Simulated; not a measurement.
System: Ta2AlN3, space group P-62m (No. 189), 6 atoms in the cell.

```yaml
crystal:
  lattice:
    - [5.11442, 0.00000, 0.00000]
    - [-2.55721, 4.42922, 0.00000]
    - [0.00000, 0.00000, 2.94432]
  atoms:
    - { symbol: Ta, position: [0.33333, 0.66667, 0.50000] }
    - { symbol: Ta, position: [0.66667, 0.33333, 0.50000] }
    - { symbol: Al, position: [0.00000, 0.00000, 0.00000] }
    - { symbol: N, position: [0.36760, 0.00000, 0.00000] }
    - { symbol: N, position: [0.63240, 0.63240, 0.00000] }
    - { symbol: N, position: [0.00000, 0.36760, 0.00000] }
```

Method: DFT PBE, scalar-relativistic, plane waves, PAW, no spin polarisation, 12×12×12 k mesh.

Predict the main features of the band structure and density of states. The path is Γ–M–K–Γ–A–L–H–A|L–M|H–K.

A metal: 3 bands cross the Fermi level along this path. Bands cross the Fermi level on Γ–M, K–Γ, Γ–A, L–H, H–A, L–M and H–K, and not on M–K and A–L. At M the nearest levels lie 1.65 eV below and 1.01 eV above the Fermi level. The density of states at the Fermi level isn't well fixed here: it changes fast, and within 0.3 eV it runs from 1.4 to 4 per eV and cell.

The structure is an invented one, so it need not be a known or stable phase. Spin-orbit coupling is left out, which matters for Ta.

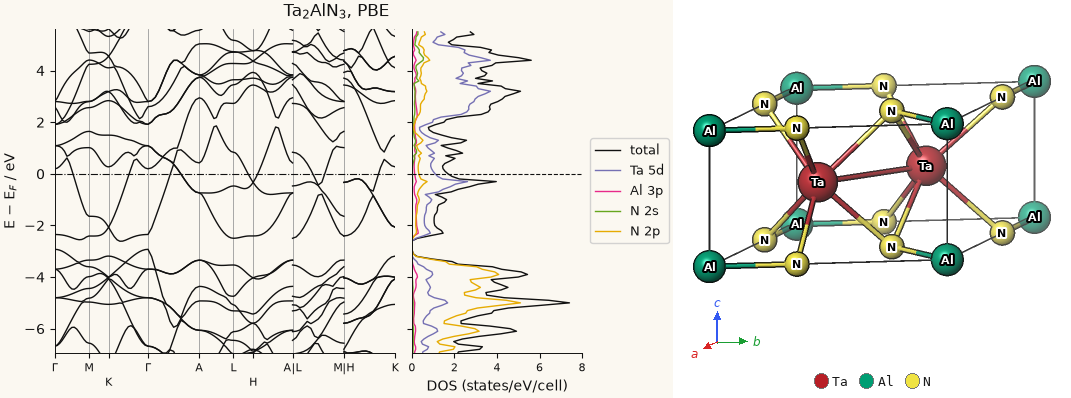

Band structure and density of states, beside the structure. Energies are counted from the Fermi level. The partial curves are projected on Löwdin-orthogonalised atomic shells.

Run time: the PBE single point behind this (6 atoms in its input) took 94 s of wall time on one thread of Intel Xeon 6975P-C (Granite Rapids), with a peak memory of 0.63 GiB. Launch command: `dft run input.yaml --threads 1 --pin off --max-ram 2560MiB --backend cpu --events-out ev --progress --plain --runs-dir out`. The host was shared with other jobs. The program was a development build.
